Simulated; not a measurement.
# 1T-CaBr2 bilayer (AA) in a perpendicular field, part 2 of 2

Wanted: the out-of-plane response of the 1T-CaBr2 bilayer (AA). A positive field points along +c.

Plane-wave DFT, PBE-D3(BJ), built-in PAW.

So far. Step 2 (Relaxing the slab): The lattice constant a goes from 4.270 to 4.212 Å.

### Step 3. Single point, field 0, start network

A sawtooth potential applies the field, turning back in the middle of the vacuum. With the dipole correction the typed value is the field outside the slab. The induced dipole is small, so the SCF threshold is tight.

The cell differs from the one that the last finished run ended in (c 49.448 → 27.426 Å).

File input.yaml:

```yaml
crystal:
  lattice:
    - [4.2123147019, 0.0, 0.0]
    - [-2.1061573509, 3.6479715406, 0.0]
    - [0.0, 0.0, 27.425635067]
  atoms:
    - { symbol: Br, position: [0.6666666667, 0.3333333333, 0.3281601311] }
    - { symbol: Ca, position: [0.0, 0.0, 0.3857492497] }
    - { symbol: Br, position: [0.3333333333, 0.6666666667, 0.443079289] }
    - { symbol: Br, position: [0.6666666667, 0.3333333333, 0.556920711] }
    - { symbol: Ca, position: [0.0, 0.0, 0.6142507503] }
    - { symbol: Br, position: [0.3333333333, 0.6666666667, 0.6718398689] }
kpoints:
  mp_grid: { grid: [12, 12, 1] }
  band_path:
    path: [[0, 0, 0], [0.5, 0, 0], [0.33333333, 0.33333333, 0], [0, 0, 0]]
    npoints: 16
hamiltonian:
  xc: pbe
  dispersion: d3bj
scf:
  occupations: { method: fermi_dirac, width: 0.02585 }
  convergence: { dr2_threshold: 1.0e-10 }
efield:
  axis: 3
  dipole_correction: true
  ramp_position: 0.97
  ramp_width: 0.06
  amplitude: 0
output:
  dos: { projected: true, e_range: [-6, 5] }
  write_potential: true
  write_density: true
  volumetric_format: npy
  elf: true
```

Run with:

```bash
> dft run input.yaml --threads 4 --pin off --max-ram 8192MiB --backend cpu --events-out ev --progress --plain --runs-dir out
```

Numbers of over 12 decimals in the logs are rounded to 6 here.

Log:

```text
[...]
Crystal: 6 atoms, lattice volume = 421.433 Å³
Basis set: ecut = 420 eV, 8173 PW (Γ)
Bands: 30, of which v1, the nominal top of the filled ones, is band 24 counted from 1 (23 counted from 0)
Symmetry: 6 space group operations
k-points: 19 of 144 (time reversal used)
[...]
SCF iter   1: F=—  HF=-14780.044802 eV  |F-HF|=—  |Δ(HF+E_count)|=         —  Δρ=3.81e-4  dr2=1.73e-3  ethr=1.77e-3  p=0.000 e·Å  D=5.13e-14 V/Å  ΔV_dip=-0.00 eV  dr2_dipole=3.25e-10  V_vac-E_F(+/−)=5.05/5.05 eV  ⟨swp⟩=18.0  Hψ=4679  notcnv=0
efield: sawtooth ramp at fractional position 0.9700 (set: `efield.ramp_position`, or a place that a band, a saddle search or an elastic batch's reference lends), width 0.0600; the density the first Hamiltonian is built on has a dipole p = 0.000 e·Å; the dipole correction subtracts the counter field D = 5.13e-14 V/Å, which shifts the + side's vacuum level by -0.00 eV against the − side's; the planar-averaged density in the ramp window peaks in size at 5.4e-6 e/Å³
[...]
SCF iter   2: F=—  HF=-14780.046820 eV  |F-HF|=—  |Δ(HF+E_count)|=   2.02e-3  Δρ=2.74e-4  dr2=6.71e-4  ethr=3.60e-6  p=0.000 e·Å  D=4.47e-6 V/Å  ΔV_dip=-0.00 eV  dr2_dipole=3.03e-10  V_vac-E_F(+/−)=5.04/5.04 eV  ⟨swp⟩=3.0  Hψ=1349  notcnv=0  defer=29
[...]
SCF iter   9: F=-14780.046685 eV  HF=-14780.046685 eV  |F-HF|=3.64e-12  |Δ(HF+E_count)|=  1.02e-10  Δρ=4.43e-8  dr2=9.61e-12  ethr=1.00e-12  p=-0.000 e·Å  D=-1.11e-7 V/Å  ΔV_dip=0.00 eV  dr2_dipole=2.21e-13  V_vac-E_F(+/−)=5.05/5.05 eV  ⟨swp⟩=12.0  Hψ=1771  notcnv=0
SCF 1 converged in 9 iterations: F = -14780.046685 eV  dr2 = 9.61e-12
[...]
NSCF: frozen V_eff on 49 k-points
efield: sawtooth ramp at fractional position 0.9700 (kept from the solve that this one continues, or follows in the run), width 0.0600; the density the first Hamiltonian is built on has a dipole p = -0.000 e·Å; the dipole correction subtracts the counter field D = -1.11e-7 V/Å, which shifts the + side's vacuum level by +0.00 eV against the − side's; the planar-averaged density in the ramp window peaks in size at 9.9e-8 e/Å³
[...]
SCF converged after 9 iterations
Free energy (F): -14780.046685 eV
[...]
Internal energy: -14780.046685 eV  (E = F + TS)
E sigma→0 (E₀):  -14780.046685 eV
Fermi energy:    -0.668244 eV
Dipole field:    D = 0.000000 V/Å  (p = 0.000001 e·Å, saw-weighted, corrected)
Work function:   Φ+ = 5.0527 eV   Φ− = 5.0527 eV
Levels:          The Fermi level and band energies are counted from a zero that moves with the ramp; work functions are not
[...]
--- Band table (eV; the first three rows and the last of 19) ---
  k-point 0: bands = [... 20 lower, -3.2504, -3.1858, -3.1858, -3.0829, 2.0226, 2.3761, 2.5189, 2.5189, ... 2 higher]
  k-point 1: bands = [... 20 lower, -3.3209, -3.2918, -3.2201, -3.0502, 2.2191, 2.4155, 2.4949, 2.5715, ... 2 higher]
  k-point 2: bands = [... 20 lower, -3.3988, -3.3498, -3.3131, -3.0714, 2.2091, 2.2927, 2.7984, 2.8260, ... 2 higher]
  k-point 18: bands = [... 20 lower, -3.8524, -3.8524, -3.6245, -3.6245, 2.7566, 2.9227, 2.9843, 2.9843, ... 2 higher]
```

Wall time 28 s (4 threads of Intel Xeon at 2.50GHz (Skylake/Cascade Lake), shared host); peak memory 0.85 GiB; 1.7 min of CPU time.

Numbers from this step:

- dipole along the normal: 7.57e-7 e·Å
- gap along the path: 4.730 eV
- smallest direct gap along the path: 5.106 eV
- ionisation energy, upper face: 7.431 eV
- electron affinity, upper face: 2.702 eV
- gap, the smaller of path and mesh: 4.730 eV

Running mean over a fixed 2.7 Å (it still follows the layers) of the planar mean; the ramp of the sawtooth is left out. Electron's electrostatic potential energy less the Fermi level against z:

```csv
z (Å),electron's electrostatic potential energy less the Fermi level (eV)
4,5.05
5,5.05
6,5.03
7,4.48
8,0.615
9,-2.79
10,-5.43
11,-5.32
12,-3.50
13,-0.254
14,0.860
15,-1.85
16,-5.38
17,-5.09
18,-4.53
19,-0.849
20,3.16
21,4.96
22,5.05
23,5.05
24,5.05
```

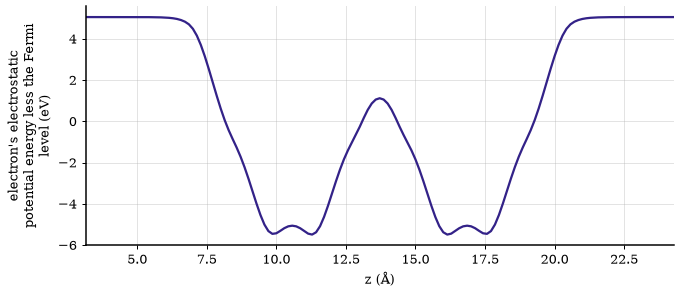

Electron's electrostatic potential energy less the Fermi level against z.

The density of states has structure finer than the step of the table below, so its rows give means over 0.5 eV, whole bins alone (the curve runs from -6 to 2.9 eV). Peaks (eV: height): -4.26: 16.8, -4.13: 33.0, -3.90: 15.2, -3.33: 23.2, -3.19: 35.0, -3.11: 22.1, -2.97: 19.5.

Table of density of states by energy, zero at the Fermi level of the run, which the smearing sets inside the gap; means over each step:

```csv
energy (eV),density of states (states/eV a cell)
-5.0,0
-4.5,5.41
-4.0,8.75
-3.5,11.4
-3.0,16.3
-2.5,5.23
-2.0,0
-1.5,0
-1.0,0
-0.5,0
0.0,0
0.5,0
1.0,0
1.5,0
2.0,0
2.5,2.65
```

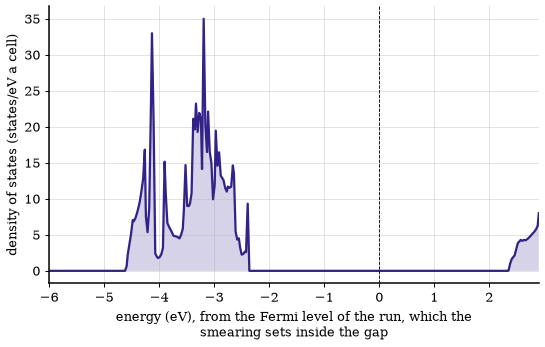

Density of states against energy.

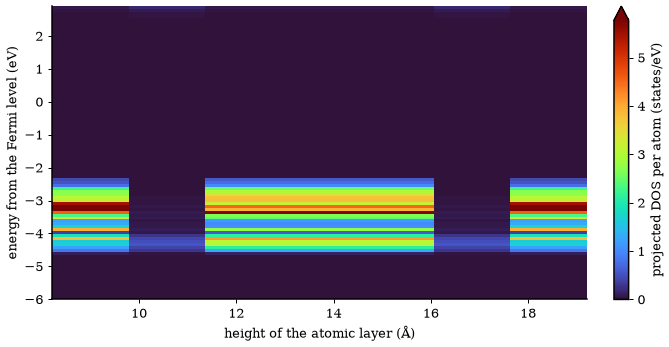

Projected DOS per atom over height of the atomic layer and energy from the Fermi level. Layers: Br Ca Br Br Ca Br from below.

Electronic bands along the path, in eV, zero at the Fermi level of the run, which the smearing sets inside the gap:

```csv
point,band 21,band 22,band 23,band 24,band 25,band 26,band 27,band 28
Γ,-2.58,-2.52,-2.52,-2.41,2.69,3.04,3.19,3.19
M,-3.13,-3.05,-3.01,-2.86,2.35,2.47,4.13,4.16
K,-3.18,-3.18,-2.96,-2.96,3.42,3.59,3.65,3.65
Γ,-2.58,-2.52,-2.52,-2.41,2.69,3.04,3.19,3.19
```

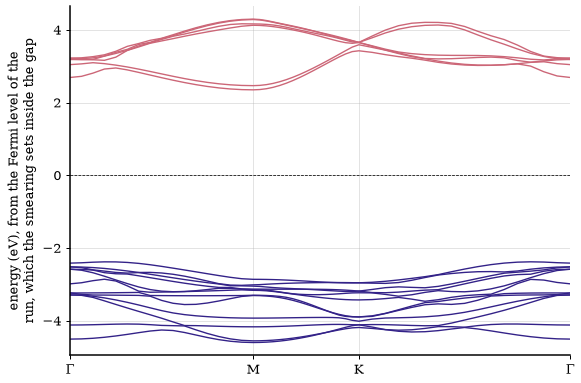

Electronic bands along the path; lines of filled and empty bands in two colours.

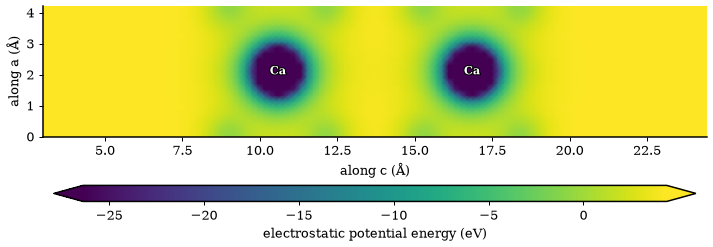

Electrostatic potential energy in the ca plane at fractional y = 0.000, with atoms of Ca within 0.2 Å of it. With pseudopotentials it is smooth inside the atoms' cores, unlike the true potential. The map starts off the cell's origin, so that atoms lie inside it. The far vacuum is left out of the map.

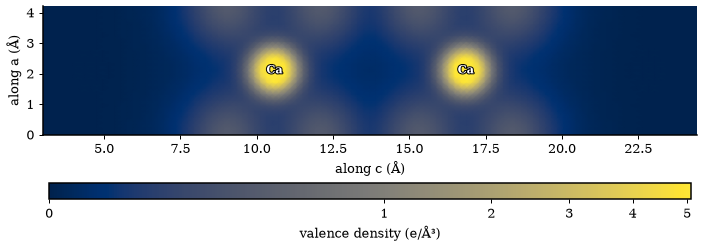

Valence density in the ca plane at fractional y = 0.000, with atoms of Ca within 0.2 Å of it. It is the smooth field of the valence electrons, not physical close to the nuclei. The map starts off the cell's origin, so that atoms lie inside it. The colour scale is stretched toward low values. The far vacuum is left out of the map.

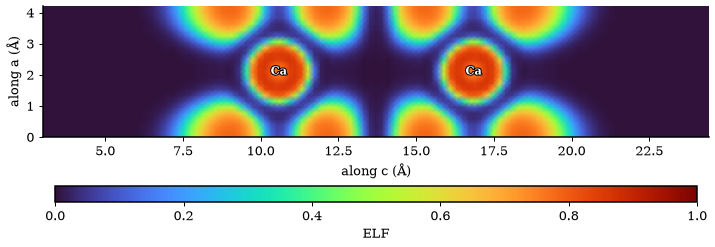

ELF in the ca plane at fractional y = 0.000, with atoms of Ca within 0.2 Å of it. It is the smooth field of the valence electrons, not physical close to the nuclei. The map starts off the cell's origin, so that atoms lie inside it. The far vacuum is left out of the map.

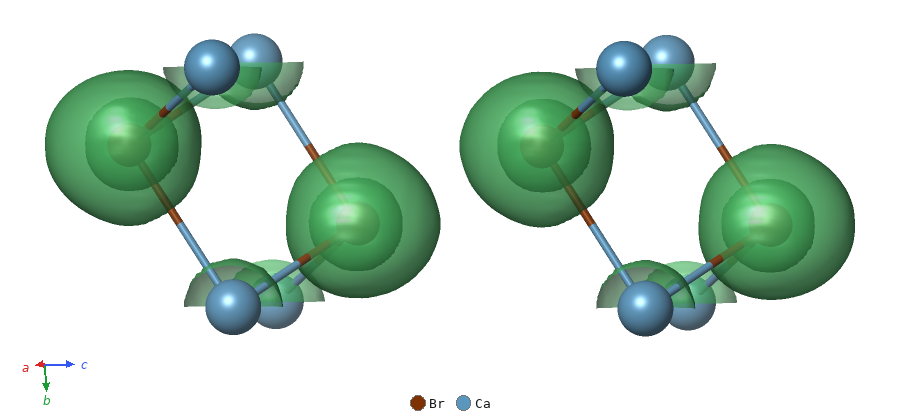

Surface of ELF = 0.82.

The gap is 4.73 eV, with the valence edge 7.43 eV and the conduction edge 2.70 eV under the upper vacuum level.

### Step 4. Single point, field 0.1 V/Å

input.yaml: that of step 3 with these lines changed.

```diff
@@ -26,7 +26,6 @@
   dipole_correction: true
-  ramp_position: 0.97
-  ramp_width: 0.06
-  amplitude: 0
+  ramp_position: 0.9599
+  ramp_width: 0.0802
+  amplitude: 0.1
 output:
-  dos: { projected: true, e_range: [-6, 5] }
   write_potential: true
@@ -34,2 +33 @@
   volumetric_format: npy
-  elf: true
```

Log:

```text
[...]
Crystal: 6 atoms, lattice volume = 421.433 Å³
Basis set: ecut = 420 eV, 8173 PW (Γ)
Bands: 30, of which v1, the nominal top of the filled ones, is band 24 counted from 1 (23 counted from 0)
Symmetry: 6 space group operations
k-points: 19 of 144 (time reversal used)
[...]
k-point 0: bands = [... 20 lower, -3.3277, -3.1053, -3.1053, -3.0653, 1.9878, 2.3989, 2.4297, 2.4297, ... 2 higher]
  k-point 1: bands = [... 20 lower, -3.3663, -3.2519, -3.1420, -3.0294, 2.1757, 2.3735, 2.5048, 2.5096, ... 2 higher]
  k-point 2: bands = [... 20 lower, -3.4672, -3.3630, -3.2395, -3.0429, 2.1382, 2.3617, 2.7065, 2.7723, ... 2 higher]
  k-point 18: bands = [... 20 lower, -3.8528, -3.8397, -3.6057, -3.5676, 2.7060, 2.8799, 2.8838, 2.9723, ... 2 higher]
[key lines of the parts left out:]
SCF converged after 11 iterations
Free energy (F): -14780.050275 eV
Fermi energy:    -0.686370 eV
Dipole field:    D = 0.030823 V/Å  (p = 0.071786 e·Å, saw-weighted, corrected)
```

It took 30 s on 4 threads; peak memory 0.77 GiB.

The dipole is 0.0718 e·Å, and the gap 4.646 eV.

### Step 5. Atoms held, field -0.1 V/Å

input.yaml: that of step 4 with these lines changed.

```diff
@@ -28,3 +28,3 @@
   ramp_width: 0.0802
-  amplitude: 0.1
+  amplitude: -0.1
 output:
```

Log:

```text
[...]
Crystal: 6 atoms, lattice volume = 421.433 Å³
Basis set: ecut = 420 eV, 8173 PW (Γ)
Bands: 30, of which v1, the nominal top of the filled ones, is band 24 counted from 1 (23 counted from 0)
Symmetry: 6 space group operations
k-points: 19 of 144 (time reversal used)
[...]
k-point 0: bands = [... 20 lower, -3.3277, -3.1053, -3.1053, -3.0653, 1.9878, 2.3989, 2.4297, 2.4297, ... 2 higher]
  k-point 1: bands = [... 20 lower, -3.3663, -3.2519, -3.1420, -3.0294, 2.1757, 2.3735, 2.5048, 2.5096, ... 2 higher]
  k-point 2: bands = [... 20 lower, -3.4672, -3.3630, -3.2395, -3.0429, 2.1382, 2.3617, 2.7065, 2.7723, ... 2 higher]
  k-point 18: bands = [... 20 lower, -3.8528, -3.8397, -3.6057, -3.5676, 2.7060, 2.8799, 2.8838, 2.9723, ... 2 higher]
[key lines of the parts left out:]
SCF converged after 11 iterations
Free energy (F): -14780.050275 eV
Fermi energy:    -0.686370 eV
Dipole field:    D = -0.030823 V/Å  (p = -0.071786 e·Å, saw-weighted, corrected)
```

It took 29 s on 4 threads; peak memory 0.76 GiB.

The dipole is -0.0718 e·Å, and the gap 4.646 eV.

### Step 6. Atoms held, field 0.2 V/Å

input.yaml: that of step 5 with these lines changed.

```diff
@@ -28,3 +28,3 @@
   ramp_width: 0.0802
-  amplitude: -0.1
+  amplitude: 0.2
 output:
```

Log:

```text
[...]
Crystal: 6 atoms, lattice volume = 421.433 Å³
Basis set: ecut = 420 eV, 8173 PW (Γ)
Bands: 30, of which v1, the nominal top of the filled ones, is band 24 counted from 1 (23 counted from 0)
Symmetry: 6 space group operations
k-points: 19 of 144 (time reversal used)
[...]
k-point 0: bands = [... 20 lower, -3.4263, -3.0172, -2.9969, -2.9969, 1.9010, 2.3251, 2.3251, 2.4447, ... 2 higher]
  k-point 1: bands = [... 20 lower, -3.4631, -3.1492, -3.0338, -2.9739, 2.0787, 2.2790, 2.4001, 2.5556, ... 2 higher]
  k-point 2: bands = [... 20 lower, -3.5565, -3.3677, -3.1314, -2.9746, 2.0358, 2.4567, 2.6016, 2.6516, ... 2 higher]
  k-point 18: bands = [... 20 lower, -3.8711, -3.7614, -3.5513, -3.4597, 2.6136, 2.7744, 2.7791, 3.0616, ... 2 higher]
[key lines of the parts left out:]
SCF converged after 11 iterations
Free energy (F): -14780.061043 eV
Fermi energy:    -0.702853 eV
Dipole field:    D = 0.061653 V/Å  (p = 0.143590 e·Å, saw-weighted, corrected)
```

The job ended after 28 s (4 threads; peak memory 0.77 GiB; 1.8 min of CPU time).

The dipole is 0.144 e·Å, and the gap 4.489 eV.

### Step 7. Single point, field 0.3 V/Å

input.yaml: that of step 6 with these lines changed.

```diff
@@ -26,5 +26,5 @@
   dipole_correction: true
-  ramp_position: 0.9599
-  ramp_width: 0.0802
-  amplitude: 0.2
+  ramp_position: 0.9573
+  ramp_width: 0.0855
+  amplitude: 0.3
 output:
```

Log:

```text
[...]
Crystal: 6 atoms, lattice volume = 421.433 Å³
Basis set: ecut = 420 eV, 8173 PW (Γ)
Bands: 30, of which v1, the nominal top of the filled ones, is band 24 counted from 1 (23 counted from 0)
Symmetry: 6 space group operations
k-points: 19 of 144 (time reversal used)
[...]
k-point 0: bands = [... 20 lower, -3.5182, -2.9482, -2.8847, -2.8847, 1.7817, 2.2192, 2.2192, 2.4540, ... 2 higher]
  k-point 1: bands = [... 20 lower, -3.5482, -3.0418, -2.9213, -2.8965, 1.9527, 2.1702, 2.2942, 2.5064, ... 2 higher]
  k-point 2: bands = [... 20 lower, -3.5772, -3.3130, -3.0177, -2.8882, 1.9286, 2.4626, 2.4957, 2.5626, ... 2 higher]
  k-point 18: bands = [... 20 lower, -3.9097, -3.6565, -3.4842, -3.3362, 2.5119, 2.6678, 2.6735, 3.1574, ... 2 higher]
[key lines of the parts left out:]
SCF converged after 11 iterations
Free energy (F): -14780.078994 eV
Fermi energy:    -0.711032 eV
Dipole field:    D = 0.092499 V/Å  (p = 0.215428 e·Å, saw-weighted, corrected)
```

Elapsed: 29 s, on 4 threads; peak memory 0.77 GiB; 1.8 min of CPU time.

The dipole is 0.215 e·Å, and the gap 4.302 eV.

### Step 8. Response, atoms held

This step: plane-wave DFT, PBE-D3(BJ), built-in PAW; response to a field along the normal, atoms held.

The dipoles give the slope, and the difference of two potentials shows where the field is screened.

Numbers from this step:

| Property | Result |
| --- | --- |
| equivalent conductor thickness p/(ε₀AE) | 8.453 Å |
| distance between the outer atoms | 9.426 Å |

The dipole of the cell by applied field:

```csv
applied field (V/Å),dipole of the cell (e·Å)
-0.100,-0.0718
0.000,7.6e-7
0.100,0.0718
0.200,0.144
0.300,0.215
```

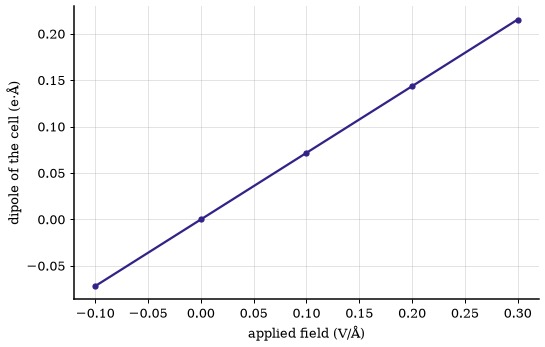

Dipole of the cell against applied field.

Local field over the applied field, running mean. From the potentials at -0.1 and 0.1 V/Å; running mean over 2.8 Å. Table of local field over applied field by z:

```csv
z (Å),local field over applied field
6,0.974
8,0.552
10,0.249
12,0.297
14,0.451
16,0.259
18,0.270
20,0.718
22,0.993
```

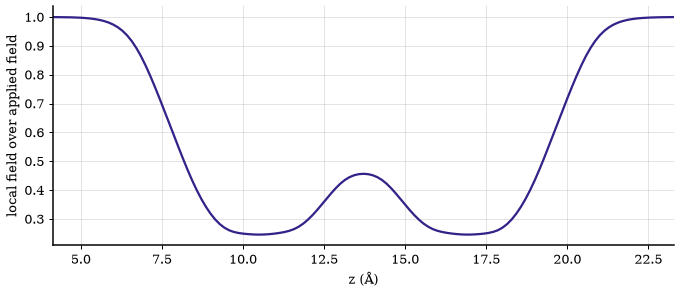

Local field over applied field against z.

The induced electron density oscillates, so the rows of the table below give means over windows of 3.14 Å about each position, cut where the curve ends. Its maxima inside the range that stand out by 2 % of the span (Å: e/Å³ per V/Å): 8.0: 0.00340, 11.3: 0.00132, 14.4: 0.00291, 17.6: 0.00137. Its minima: 9.9: -0.00137, 13.0: -0.00291, 16.1: -0.00132, 19.4: -0.00340.

Electrons, planar mean, per unit field. Table of induced electron density by z; means over each step:

```csv
z (Å),induced electron density (e/Å³ per V/Å)
5.71,2.2e-4
8.85,9.5e-4
11.99,-5.9e-4
15.13,5.9e-4
18.27,-7.6e-4
21.41,-4.0e-4
```

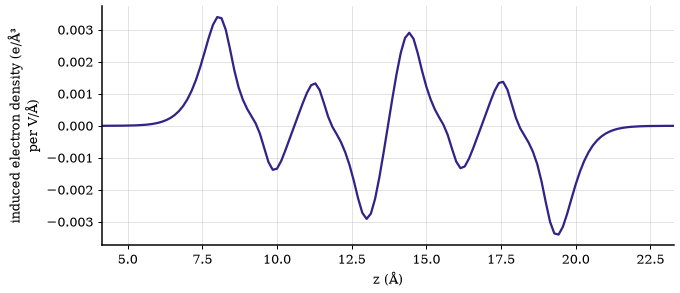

Induced electron density, plotted against z.

The smaller of the gaps on the path and on the k-mesh, counted as 0 under 0.03 eV; in a wide-gap layer a fall can come from a state in the tilted vacuum. The gap by applied field:

```csv
applied field (V/Å),gap (eV)
-0.100,4.65
0.000,4.73
0.100,4.65
0.200,4.49
0.300,4.30
```

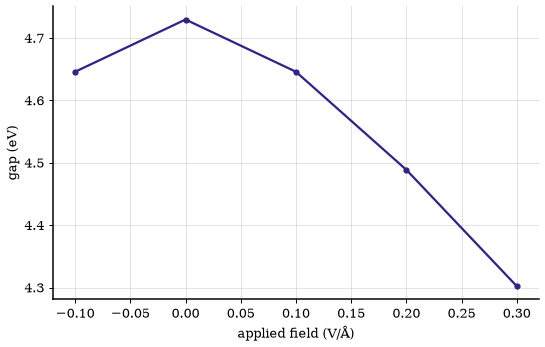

Gap, plotted against applied field.

By hand: between -0.1 and 0.1 V/Å the dipole changes by 0.1436 e·Å, a slope of 0.7179 e·Å²/V. A perfect conductor of thickness t has p = ε₀AEt, so t = 180.95 × 0.7179 / 15.366 = 8.45 Å (e/ε₀ = 180.95 V·Å, A in Å²).

The induced dipole is that of a conductor 8.45 Å thick.

### Step 9. Results

```json
{
 "gap without field": "4.73 eV",
 "ionisation energy, upper face": "7.43 eV",
 "electron affinity, upper face": "2.70 eV",
 "equivalent conductor thickness, atoms held": "8.45 Å"
}
```

The induced dipole equals that of a perfect conductor 8.45 Å thick, while the outer atoms lie 9.43 Å apart; an out-of-plane ε follows only once a thickness t is chosen, by 1 − 1/ε = 8.45 Å / t. The gap goes from 4.73 eV to 4.30 eV at 0.3 V/Å. In a field the lowest empty level of a wide-gap layer can be a state in the vacuum, whose place depends on the cell. With the field reversed the gap is 4.65 eV at -0.1 V/Å. Semilocal functionals give gaps that are too small, and excitons are not included. Spin-orbit coupling is left out.

[Logs are printed without paths, hosts, clocks, repeated set-up lines and the standing remarks that a program may print on its own settings, such as how far it seeks lower states.]

[Hosts, paths, dates, database ids (printed as entryN), source tags and the programs' standing remarks are cut or masked in the printed files.]

[Maps of the electrostatic potential energy from the program leave out the sawtooth potential of an applied field or a dipole correction, so their vacuum need not be flat; planar profiles and work functions include it.]
